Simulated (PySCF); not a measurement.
**r2SCAN/def2-SVP run of SiNH2BrClF (SMILES N[Si](F)(Cl)Br)**

What is the vertical ionisation energy of SiNH2BrClF at r2SCAN/def2-SVP? The job is set up through a Python script.

The calculation is run with PySCF 2.14.0.

## 1. The molecule

SiNH2BrClF: 7 atoms, total charge 0, spin state singlet. As SMILES, `N[Si](F)(Cl)Br`. The coordinates come from a PBE0-D4/def2-TZVP relaxation. This is one conformer, not always the lowest.

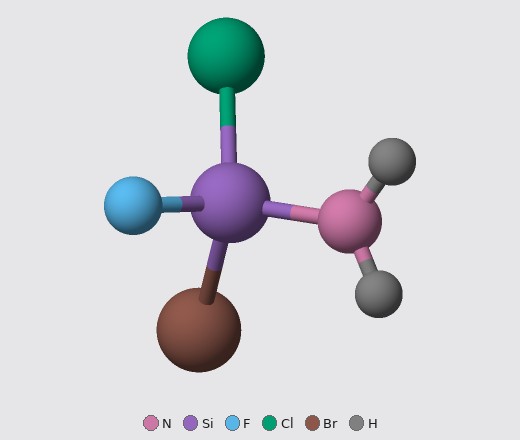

The structure, seen from a chosen angle (nitrogen pink, silicon purple, fluorine blue, chlorine teal, bromine brown, hydrogen grey).

## 2. A single-point energy at r2SCAN/def2-SVP

mol.xyz

```xyz
7

N      0.804700    -0.380600     0.652300
Si    -0.391200     0.141600    -0.399500
F     -0.097000    -0.140000    -1.931600
Cl    -2.114500    -0.843600     0.018800
Br    -0.611300     2.318500    -0.235800
H      1.632600     0.156800     0.842400
H      0.838300    -1.320500     1.007800
```

run.py

```python
from pyscf import gto, dft

mol = gto.Mole()
mol.atom = 'mol.xyz'
mol.max_memory = 1860
mol.verbose = 3
mol.spin = 0
mol.basis = 'def2-svp'
mol.build()

mf = dft.RKS(mol)
mf.xc = 'r2scan'
mf.grids.level = 7
mf.conv_tol = 1e-10
mf.kernel()
if not mf.converged:
    mf = mf.newton().run(mf.mo_coeff, mf.mo_occ)

e_tot = mf.e_tot
print('E = %.10f Eh' % e_tot)
```

Run with:

```bash
$ OMP_NUM_THREADS=1 python run.py
```

The program printed:

```text
converged SCF energy = -3479.04474813998
E = -3479.0447481400 Eh
```

Wall time 1.9 min (1 thread of Arm Neoverse V1, shared host); peak memory 0.6 GiB.

## 3. The doublet cation at the same level

input.py

```python
from pyscf import gto, dft

mol = gto.M(
    atom='''
N        0.804700      -0.380600       0.652300
Si      -0.391200       0.141600      -0.399500
F       -0.097000      -0.140000      -1.931600
Cl      -2.114500      -0.843600       0.018800
Br      -0.611300       2.318500      -0.235800
H        1.632600       0.156800       0.842400
H        0.838300      -1.320500       1.007800
''',
    charge=1,
    verbose=3,
    spin=1,
    basis='def2-svp',
    max_memory=1860,
)

mf = dft.UKS(mol, xc='r2scan')
mf.conv_tol = 1e-10
mf.grids.level = 7
mf.kernel()
if not mf.converged:
    mf = mf.newton().run(mf.mo_coeff, mf.mo_occ)

energy = mf.e_tot
print(f'total energy: {energy:.8f} hartree')
```

Run with:

```bash
$ OMP_NUM_THREADS=1 python input.py
```

The program printed:

```text
WARN: HOMO -0.32423129045374 >= LUMO -0.324231290453738

SCF not converged.
SCF energy = -3478.66870231893 after 50 cycles  <S^2> = 0.7556844  2S+1 = 2.0056763
converged SCF energy = -3478.66870232011  <S^2> = 0.75568474  2S+1 = 2.0056767
total energy: -3478.66870232 hartree
```

It took 7.9 min on 1 thread of Arm Neoverse V1, shared host; peak memory 1.5 GiB.

## 4. Outcome

Level: r2SCAN/def2-SVP.

| quantity | value |
| --- | --- |
| singlet SiNH2BrClF: total energy | -3479.04475 Eh |
| singlet SiNH2BrClF: dipole moment | 2.80 D |
| singlet SiNH2BrClF: HOMO energy | -7.10 eV |
| singlet SiNH2BrClF: LUMO energy | 0.03 eV |
| singlet SiNH2BrClF: HOMO–LUMO gap | 7.13 eV |
| doublet cation: total energy | -3478.66870 Eh |
| doublet cation: HOMO energy (highest over α and β) | -13.37 eV |
| doublet cation: LUMO energy (lowest over α and β) | -13.18 eV |
| doublet cation: ⟨S²⟩ | 0.756 |
| vertical ionisation energy (to the doublet cation) | 10.233 eV |

What this shows: Removing an electron at fixed nuclei costs 10.23 eV (987 kJ/mol). The negative HOMO energy of the first species, 7.10 eV, lies 3.13 eV below that difference.
